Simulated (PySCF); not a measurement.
**Geometry relaxation of Si4H10SO3**

- system: Si4H10SO3, SMILES [SiH3]O[Si](S)(O[SiH3])O[SiH3]
- method: PBE0-D3(BJ)/def2-SVP geometry optimisation, gas phase (PySCF 2.14.0)

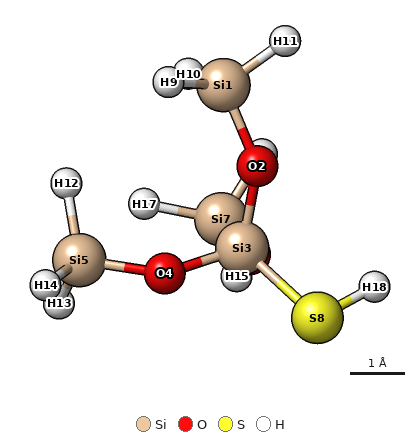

*The input geometry (ball-and-stick view, seen at a tilt; atoms are numbered from 1 in the order of the input).*

Bond lengths as drawn: H–S 1.31 Å, H–Si 1.43 to 1.49 Å, O–Si 1.57 to 1.64 Å and S–Si 2.11 Å.

Results in brief:

```json
{"quantity": "outcome", "value": "converged"}
{"quantity": "total energy", "value": "−1786.595394 hartree"}
{"quantity": "dipole moment", "value": "1.99 D"}
{"quantity": "point group", "value": "C1"}
{"quantity": "hardware", "value": "1 CPU thread, shared host"}
{"quantity": "wall time", "value": "1.9 min"}
{"quantity": "peak memory", "value": "1.1 GiB"}
```

Input file:
```
{"job": {"xc": "PBE0", "basis": "def2-SVP", "d3": "d3bj", "grid": 2, "kind": "geom", "shake": 0.01}, "charge": 0, "multiplicity": 1}
Si    -0.837098    -2.307048     0.455647
O     -0.403420    -1.384893    -0.824199
Si    -0.019816     0.118970    -1.252327
O     -1.056278     1.169621    -0.707396
Si    -1.666203     1.831661     0.650195
O      1.453206     0.464680    -0.650869
Si     2.320487     0.479481     0.736018
S      0.044165     0.296295    -3.356020
H     -2.286773    -2.045522     0.685375
H     -0.079278    -1.887288     1.636437
H     -0.549339    -3.629795    -0.007679
H     -1.708146     0.818427     1.718390
H     -0.782363     2.932063     1.022919
H     -2.999965     2.294375     0.245543
H      3.377304     1.405146     0.408539
H      2.777659    -0.870078     0.982034
H      1.454128     0.951676     1.827809
H      0.942957    -0.632133    -3.544502
```

The first line tells a small driver script what to run in PySCF; the rest is the geometry in Å.

Run as:
```bash
OMP_NUM_THREADS=1 python <driver script> task.json out
```

What the program printed:
```
step   0  E = -1786.57820382  max force = 0.034193
step   1  E = -1786.59490188  max force = 0.008218
step   2  E = -1786.59535511  max force = 0.003288
step   3  E = -1786.59539061  max force = 0.000951
step   4  E = -1786.59539389  max force = 0.000229
optimisation converged
```

Trajectory as extended XYZ (Å, eV, eV/Å), 5 frames, from step=0 to step=4:
```
18
Properties=species:S:1:pos:R:3:forces:R:3 step=0 energy=-48615.26916
Si   -0.8371   -2.3070    0.4556   -0.7948   0.6438  -0.0155
O    -0.4034   -1.3849   -0.8242    0.0509  -0.2627  -0.3654
Si   -0.0198    0.1190   -1.2523    1.7583  -0.7127  -1.5971
O    -1.0563    1.1696   -0.7074   -1.1712   0.8613  -0.1904
Si   -1.6662    1.8317    0.6502   -0.4196   0.3311   0.1365
O     1.4532    0.4647   -0.6509   -0.1873  -0.0592  -0.4806
Si    2.3205    0.4795    0.7360   -0.3730   0.2365  -0.3010
S     0.0442    0.2963   -3.3560   -1.0910   1.0717  -0.0838
H    -2.2868   -2.0455    0.6854   -0.0772  -0.2402   0.2074
H    -0.0793   -1.8873    1.6364    0.3198  -0.0255   0.5468
H    -0.5493   -3.6298   -0.0077    0.1209  -1.3023   0.0680
H    -1.7082    0.8184    1.7184   -0.0965  -0.2261   0.3516
H    -0.7824    2.9321    1.0229    0.2381   0.5241   0.3564
H    -3.0000    2.2944    0.2455   -0.4363   0.2144   0.2477
H     3.3773    1.4051    0.4085    0.9235   0.5518   0.2754
H     2.7777   -0.8701    0.9820    0.4470  -0.7986   0.4014
H     1.4541    0.9517    1.8278   -0.1180   0.1478   0.4940
H     0.9430   -0.6321   -3.5445    0.9062  -0.9554  -0.0515
18
Properties=species:S:1:pos:R:3:forces:R:3 step=1 energy=-48615.72354
Si   -0.8551   -2.3596    0.4315   -0.1158   0.4226  -0.1823
O    -0.4046   -1.3985   -0.8523   -0.0308  -0.1048   0.0872
Si    0.0008    0.1264   -1.3006    0.4066  -0.1543  -0.1599
O    -1.0797    1.2045   -0.7408   -0.3540   0.2344   0.1565
Si   -1.7332    1.9020    0.6226    0.0886  -0.0888  -0.2040
O     1.4868    0.4643   -0.6824    0.0308  -0.0573   0.0755
Si    2.3934    0.4839    0.7136   -0.2859   0.0652  -0.2600
S     0.0103    0.3214   -3.4082   -0.0630   0.0365   0.0255
H    -2.3053   -2.1514    0.7177    0.0015  -0.0579   0.0179
H    -0.0716   -1.9754    1.6388    0.0744  -0.0271   0.0921
H    -0.5909   -3.7599    0.0568    0.0390  -0.2804  -0.0073
H    -1.7882    0.8868    1.7133   -0.0365  -0.0346   0.0658
H    -0.8764    3.0370    1.0517    0.0348   0.0980   0.0585
H    -3.0999    2.3811    0.2912   -0.0467   0.0154   0.0217
H     3.5271    1.4084    0.4965    0.1646   0.0933   0.0350
H     2.8835   -0.8818    1.0141    0.0921  -0.1691   0.0632
H     1.5481    0.9619    1.8461   -0.0116   0.0274   0.0773
H     0.9362   -0.6454   -3.5842    0.0121  -0.0184   0.0375
18
Properties=species:S:1:pos:R:3:forces:R:3 step=2 energy=-48615.73587
Si   -0.8556   -2.3533    0.4259   -0.0055   0.0878  -0.0545
O    -0.4025   -1.3939   -0.8554   -0.0182  -0.0602   0.0712
Si    0.0087    0.1314   -1.3013    0.1691  -0.0424  -0.0994
O    -1.0834    1.2097   -0.7439   -0.1390   0.0997   0.1045
Si   -1.7460    1.9070    0.6135    0.0405  -0.0228  -0.0637
O     1.4966    0.4624   -0.6851   -0.0107  -0.0274   0.0434
Si    2.4034    0.4784    0.7081   -0.0482   0.0076  -0.0436
S     0.0061    0.3277   -3.4062   -0.0169   0.0112   0.0202
H    -2.3036   -2.1539    0.7268    0.0023  -0.0139  -0.0084
H    -0.0593   -1.9862    1.6377    0.0126  -0.0162  -0.0037
H    -0.5983   -3.7715    0.0583    0.0002  -0.0198   0.0126
H    -1.8139    0.8939    1.7111   -0.0082   0.0030   0.0032
H    -0.9020    3.0538    1.0574   -0.0049   0.0009   0.0043
H    -3.1160    2.3812    0.2779   -0.0025   0.0029   0.0073
H     3.5583    1.3952    0.5053    0.0073  -0.0055   0.0087
H     2.8915   -0.8973    1.0181    0.0095  -0.0008  -0.0012
H     1.5670    0.9644    1.8493    0.0058   0.0036  -0.0043
H     0.9301   -0.6435   -3.5719    0.0069  -0.0076   0.0035
18
Properties=species:S:1:pos:R:3:forces:R:3 step=3 energy=-48615.73684
Si   -0.8556   -2.3489    0.4242    0.0030   0.0041  -0.0088
O    -0.4005   -1.3930   -0.8566   -0.0020  -0.0167   0.0209
Si    0.0131    0.1321   -1.3036    0.0489  -0.0022  -0.0382
O    -1.0832    1.2106   -0.7442   -0.0389   0.0201   0.0359
Si   -1.7475    1.9060    0.6114    0.0137  -0.0036  -0.0188
O     1.4995    0.4597   -0.6846   -0.0186  -0.0123   0.0063
Si    2.4028    0.4763    0.7092    0.0079   0.0008   0.0094
S     0.0076    0.3303   -3.4071   -0.0019   0.0020   0.0121
H    -2.3032   -2.1502    0.7253   -0.0024  -0.0002  -0.0052
H    -0.0550   -1.9872    1.6349    0.0013  -0.0037  -0.0055
H    -0.6021   -3.7709    0.0622   -0.0028   0.0086   0.0047
H    -1.8211    0.8926    1.7088   -0.0017   0.0017  -0.0013
H    -0.9055    3.0524    1.0608   -0.0012  -0.0030  -0.0003
H    -3.1171    2.3822    0.2760    0.0007   0.0017   0.0002
H     3.5647    1.3855    0.5089   -0.0048  -0.0060   0.0002
H     2.8859   -0.9006    1.0247   -0.0021   0.0080  -0.0047
H     1.5677    0.9710    1.8475   -0.0001   0.0009  -0.0055
H     0.9308   -0.6423   -3.5721    0.0011  -0.0002  -0.0015
18
Properties=species:S:1:pos:R:3:forces:R:3 step=4 energy=-48615.73692
Si   -0.8583   -2.3485    0.4223   -0.0031  -0.0086   0.0039
O    -0.3996   -1.3940   -0.8573    0.0083   0.0024  -0.0028
Si    0.0159    0.1311   -1.3043    0.0023   0.0092  -0.0047
O    -1.0817    1.2097   -0.7439   -0.0043  -0.0112   0.0038
Si   -1.7462    1.9049    0.6108    0.0035   0.0043  -0.0024
O     1.5009    0.4573   -0.6828   -0.0116  -0.0090  -0.0023
Si    2.4026    0.4770    0.7117    0.0118   0.0035   0.0111
S     0.0103    0.3316   -3.4068    0.0012   0.0006   0.0030
H    -2.3066   -2.1482    0.7195   -0.0009   0.0019  -0.0012
H    -0.0583   -1.9886    1.6339   -0.0014   0.0004  -0.0014
H    -0.6065   -3.7712    0.0629   -0.0016   0.0051  -0.0003
H    -1.8241    0.8910    1.7075   -0.0005   0.0004  -0.0011
H    -0.9028    3.0491    1.0629    0.0006  -0.0012   0.0002
H    -3.1144    2.3846    0.2747    0.0011   0.0013  -0.0013
H     3.5677    1.3812    0.5090   -0.0022  -0.0020  -0.0005
H     2.8817   -0.8997    1.0325   -0.0023   0.0021  -0.0011
H     1.5675    0.9795    1.8462   -0.0010  -0.0003  -0.0015
H     0.9331   -0.6413   -3.5733    0.0002   0.0009  -0.0015
```

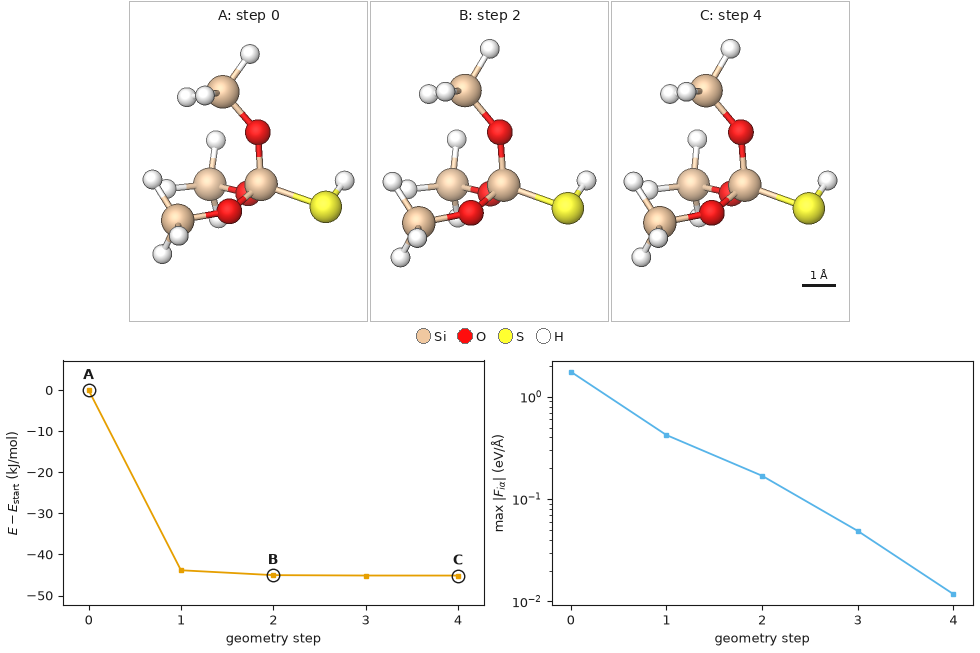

*Frames of the relaxation (ball-and-stick view, seen at a tilt) above the curves, on which the letters mark them (steps are counted from 0).*

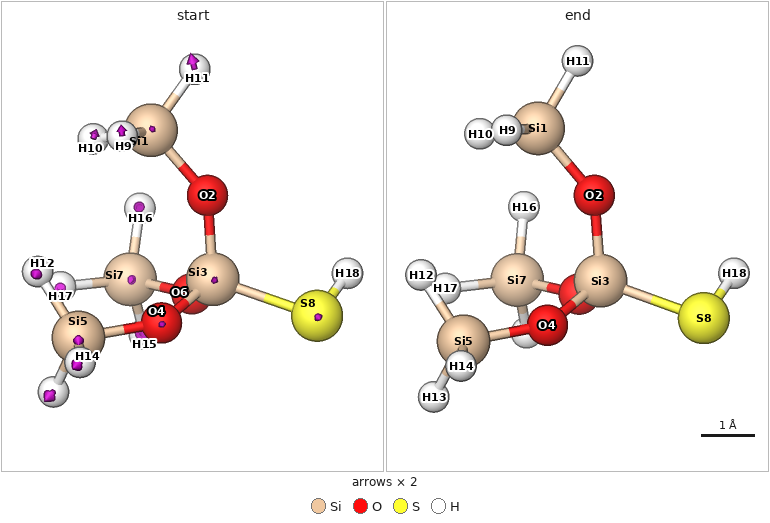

*Before (left) and after (right) the relaxation, at one scale (ball-and-stick view, seen at a tilt). The pink arrows give the displacements, magnified 2 times.*

H15 moves most after the best rigid fit: 0.21 Å. Largest moves by element: H 0.21 Å, Si 0.11 Å, S 0.07 Å, O 0.06 Å. Among the contacts that change: Si3–O4 1.573 → 1.638 Å, Si1–H11 1.431 → 1.489 Å, Si7–H16 1.446 → 1.493 Å, Si7–H15 1.443 → 1.489 Å. Among the angles that change: O6–Si7–H15 101.6° → 108.5°, O2–Si1–H11 102.4° → 108.4°, H10–Si1–H11 115.0° → 109.6°. After 4 geometry steps the energy has fallen by 45.1 kJ/mol. The largest force component goes from 1.8 to 0.012 eV/Å. (Atoms are counted from 1 in the order of the input.)

Hardware: one thread of Intel Xeon Platinum 8375C. The machine was shared with other jobs.
